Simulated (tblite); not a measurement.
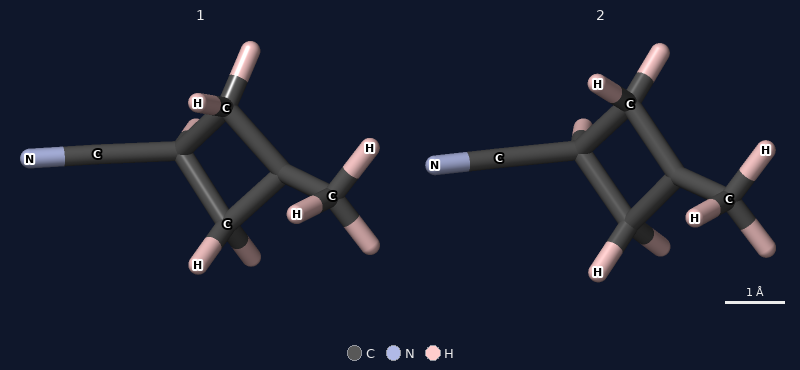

Two geometries of C6H8N (multiplicity 2), drawn at one scale. One is the start of a relaxation, the other its converged end. Style: stick. Shown at a tilt.

These are results of tblite, GFN2-xTB geometry optimisation, gas phase, not measurements. 

Which of the two is the end point?

Answer. Structure 2 is the relaxed one. After 60 geometry steps the energy has fallen by 5.85 kcal/mol. The largest move after the best rigid fit is that of an H atom, 0.38 Å. Largest moves by element: H 0.38 Å, N 0.37 Å, C 0.20 Å. Near-neighbour distances that change, for instance: C–C 1.472 → 1.492 Å, C–C 1.535 → 1.552 Å, C–H 1.109 → 1.092 Å, C–N 1.159 → 1.144 Å. Among the angles between lasting bonds that change: C–C–C 123.5° → 130.6°, C–C–H 110.8° → 114.2°, C–C–H 112.3° → 115.3°. The run took 0.3 s on 1 thread of Arm Neoverse V1, with other jobs on the host.
